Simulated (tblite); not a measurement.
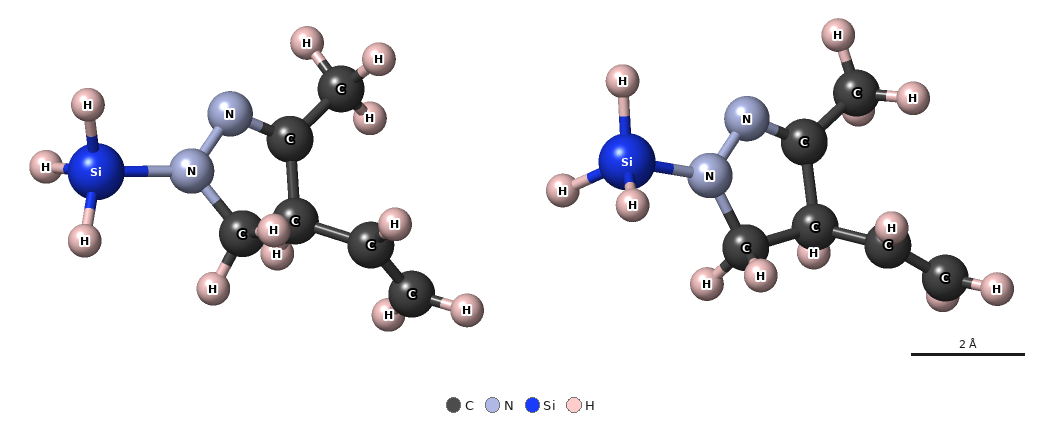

Two geometries of C$_{6}$H$_{12}$N$_{2}$Si, drawn at one scale. One is the start of a relaxation, the other its converged end. A ball-and-stick model, seen at a tilt.

Level of theory: GFN2-xTB geometry optimisation, gas phase (tblite). 

**Which geometry has the lower energy?**

The right one is the relaxed one. The largest move after the best rigid fit is that of an H atom, 1.11 Å. By element the largest moves are H 1.11 Å, C 0.58 Å, Si 0.37 Å, N 0.10 Å. Among the contacts that change: N–Si 1.791 → 1.725 Å, C–C 1.473 → 1.530 Å, H–Si 1.499 → 1.453 Å, C–C 1.359 → 1.320 Å. Bond angles that change, for instance: H–C–H 123.1° → 116.3°, H–C–H 114.5° → 107.8°, C–C–C 107.3° → 113.6°. Groups turn about N–Si by about 40°, C–C by about 35°, C–C by about 30°. Over 148 geometry steps the energy falls by 15.9 kcal/mol. The run took 1 s on 1 thread of Arm Neoverse V2 (shared host).
